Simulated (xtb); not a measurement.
**ZnAlBH3Cl (SMILES [BH2][Zn][AlH][Cl]) at GFN2-xTB**

Wanted: a geometry optimisation of ZnAlBH3Cl. 

The results are computed with xtb 6.7.1.

## Step 1: The structure to begin with

ZnAlBH3Cl has 7 atoms, charge 0, and is taken as a singlet. As SMILES, `[BH2][Zn][AlH][Cl]`. All atoms were displaced at random from a relaxed shape. The run starts from this shape.

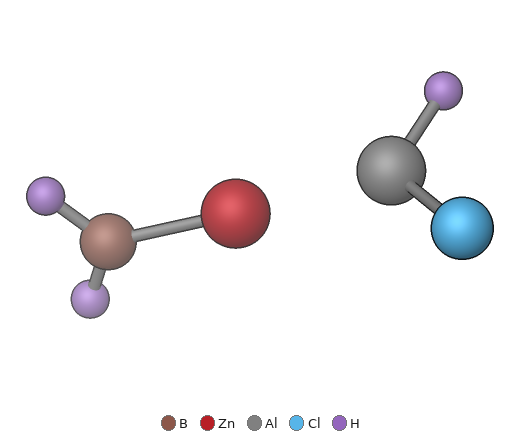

Viewed from a chosen angle; boron brown, zinc red, aluminium grey, chlorine blue, hydrogen purple.

## Step 2: A geometry optimisation at GFN2-xTB

struc.xyz reads:

```xyz
7

B     -1.514940     1.862720     0.001490
Zn    -0.282320     0.145740    -0.004280
Al     1.392910    -1.778630     0.051600
Cl     1.108640    -3.542670    -0.716770
H     -1.637190     2.639620    -0.934820
H     -2.070240     2.274230     0.991100
H      2.895960    -1.589040     0.715550
```

Started as:

```sh
$ xtb struc.xyz --chrg 0 -o lax --gfn 2 -P 1 > out.txt 2> xtb.err
```

The log of the run:

```text
* xtb version 6.7.1
[...]
          :  # basis functions                  31          :
[...]
          :  # electrons                        18          :
[...]
          :  Hamiltonian                  GFN2-xTB          :
[...]
          :  net charge                          0          :
          :  unpaired electrons                  0          :
[...]
   *** convergence criteria satisfied after 21 iterations ***
[...]
   *** GEOMETRY OPTIMIZATION CONVERGED AFTER 7 ITERATIONS ***
[...]
   *** convergence criteria satisfied after 3 iterations ***
[...]
         ::                     SUMMARY                     ::
         :::::::::::::::::::::::::::::::::::::::::::::::::::::
         :: total energy              -8.922883411502 Eh    ::
         :: gradient norm              0.000719127564 Eh/a0 ::
         :: HOMO-LUMO gap              1.194461934946 eV    ::
         ::.................................................::
         :: SCC energy                -8.964065812289 Eh    ::
         :: -> isotropic ES            0.059293017039 Eh    ::
         :: -> anisotropic ES          0.005866493782 Eh    ::
         :: -> anisotropic XC         -0.004007935806 Eh    ::
         :: -> dispersion             -0.003626132996 Eh    ::
         :: repulsion energy           0.041182400787 Eh    ::
         :: add. restraining           0.000000000000 Eh    ::
         :: total charge              -0.000000000000 e     ::
         :::::::::::::::::::::::::::::::::::::::::::::::::::::
[...]
         9        2.0000           -0.3245223              -8.8307 (HOMO)
        10                         -0.2806266              -7.6362 (LUMO)
[...]
     #   Z          covCN         q      C6AA      α(0)
     1   5 B        2.717     0.158    19.017     7.310
     2  30 Zn       1.739     0.167   123.339    21.694
     3  13 Al       2.537     0.281    96.929    20.184
     4  17 Cl       0.769    -0.209   105.581    15.718
     5   1 H        0.938    -0.089     5.188     3.561
     6   1 H        0.938    -0.089     5.188     3.561
     7   1 H        0.870    -0.219    12.442     5.524
[...]
     #   Z sym  total        # sym  WBO       # sym  WBO       # sym  WBO
 ---------------------------------------------------------------------------
     1   5 B    2.916 --     5 H    0.970     6 H    0.970     2 Zn   0.706
                             3 Al   0.270
     2  30 Zn   1.514 --     3 Al   0.706     1 B    0.706
     3  13 Al   3.172 --     4 Cl   1.334     7 H    0.863     2 Zn   0.706
                             1 B    0.270
     4  17 Cl   1.375 --     3 Al   1.334
     5   1 H    0.988 --     1 B    0.970
     6   1 H    0.988 --     1 B    0.970
     7   1 H    0.919 --     3 Al   0.863
 ---------------------------------------------------------------------------
[...]
molecular dipole:
                 x           y           z       tot (Debye)
 q only:       -0.789       0.961       0.014
   full:       -0.875       1.022      -0.008       3.419
molecular quadrupole (traceless):
[...]
          | TOTAL ENERGY               -8.922883411502 Eh   |
          | GRADIENT NORM               0.000719127564 Eh/α |
          | HOMO-LUMO GAP               1.194461934946 eV   |
           -------------------------------------------------
[...]
```

Standard error:

```text
normal termination of xtb
```

It also wrote xtbopt.xyz:

```text
7
 energy: -8.922883411502 gnorm: 0.000719127564 xtb: 6.7.1
B           -1.52376060003949        1.92436086309686        0.02171394510881
Zn          -0.27827456746716        0.15076183526448       -0.01440284667577
Al           1.43625598127902       -1.75649186177044        0.04952267175088
Cl           1.13223865214975       -3.62027284894610       -0.72692772876983
H           -1.65481948668897        2.63683502203400       -0.90036969446099
H           -2.09837393267652        2.29139272428296        0.97616958668948
H            2.87955395344337       -1.61461573396175        0.69816406635741
```

It took 0.058 s on 1 thread of Intel Xeon Platinum 8488C (Sapphire Rapids), shared host.

Step by step:

| step | energy from the first frame kept (eV) |
| --- | --- |
| 0 | 0.0000 |
| 1 | -0.1419 |
| 2 | -0.1311 |
| 3 | -0.1536 |
| 4 | -0.1545 |
| 5 | -0.1552 |
| 6 | -0.1555 |

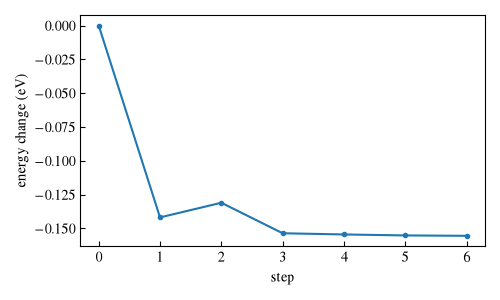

Energy along the run.

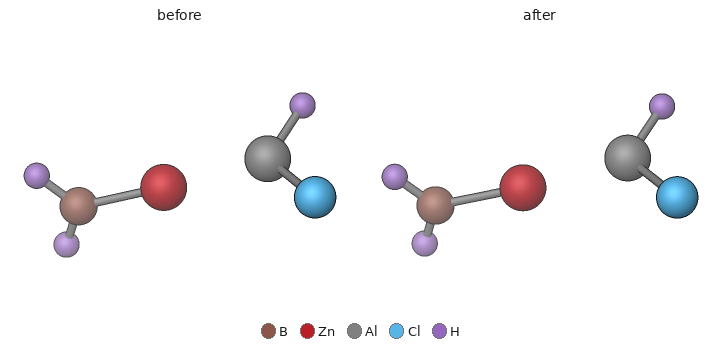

Before and after, at one scale.

After the run. Bond lengths: B1–Zn2 2.168 Å, Zn2–Al3 2.565 Å, Al3–Cl4 2.042 Å, B1–H5 1.173 Å, B1–H6 1.173 Å, Al3–H7 1.589 Å. Angles: B1–Zn2–Al3 172.7°, Zn2–Al3–Cl4 124.7°, Zn2–B1–H5 123.2°, Zn2–B1–H6 123.4°, Zn2–Al3–H7 123.4°, Cl4–Al3–H7 111.8°, H5–B1–H6 113.3°.

## Step 3: Summary of results

Level: GFN2-xTB.

| quantity | value |
| --- | --- |
| total energy at the end | -8.92288 Eh |
| dipole moment | 3.42 D |
| HOMO energy | -8.83 eV |
| LUMO energy | -7.64 eV |
| HOMO–LUMO gap | 1.19 eV |
| dispersion energy | -9.52 kJ/mol |
| mean polarisability (D4 model) | 77.6 bohr³ |

What this shows: At the final geometry: Bond lengths: B1–Zn2 2.168 Å, Zn2–Al3 2.565 Å, Al3–Cl4 2.042 Å, B1–H5 1.173 Å, B1–H6 1.173 Å, Al3–H7 1.589 Å. Angles: B1–Zn2–Al3 172.7°, Zn2–Al3–Cl4 124.7°, Zn2–B1–H5 123.2°, Zn2–B1–H6 123.4°, Zn2–Al3–H7 123.4°, Cl4–Al3–H7 111.8°, H5–B1–H6 113.3°. The optimisation took 7 steps and changed the energy by -0.156 eV. Mulliken charges run from -0.22 on H7 to +0.28 on Al3.
